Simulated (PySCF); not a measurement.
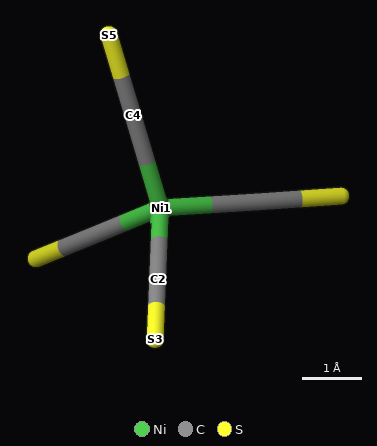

Figure 1. The structure as given in the input (stick view, seen at a tilt; atoms are numbered from 1 in the order of the input). Sticks mark near contacts.

# C$_{4}$NiS$_{4}$: core-level calculation

- system: C$_{4}$NiS$_{4}$ (Ni(CS)4), SMILES [S+]#[C-]->[Ni](<-[C-]#[S+])(<-[C-]#[S+])<-[C-]#[S+]
- method: xps (PySCF 2.14.0)

The run did not end well. It belongs to a series of runs on one base structure; here: 4 CO to CS.

### Input
```
{"job": {"kind": "xps", "metal_2p": true}, "charge": 0, "multiplicity": 1}
Ni     0.006482    -0.007556    -0.001283
C     -0.008094    -0.018610     1.790584
S     -0.014302    -0.030103     3.332418
C      1.701254    -0.017308    -0.580486
S      3.160686    -0.023563    -1.076628
C     -0.813836     1.468737    -0.600129
S     -1.512424     2.742663    -1.116021
C     -0.836751    -1.463131    -0.619234
S     -1.550266    -2.720558    -1.154872
```

The first line tells a small driver script what to run in PySCF; the rest is the geometry in Å.

Command:
```bash
OMP_NUM_THREADS=1 python <driver script> task.json out
```

### Output
```
ValueError: matmul: Input operand 1 has a mismatch in its core dimension 0, with gufunc signature (n?,k),(k,m?)->(n?,m?) (size 1 is different from 3)
```

### What the run reported

| quantity | value |
| --- | --- |
| outcome | ended with an error |
| hardware | 1 CPU thread, shared host |
| wall time | 2.3 min |
| peak memory | 0.73 GiB |

### Diagnosis

The run ended with an error.

Hardware used: one thread of Arm Neoverse V2. The machine was shared with other jobs.
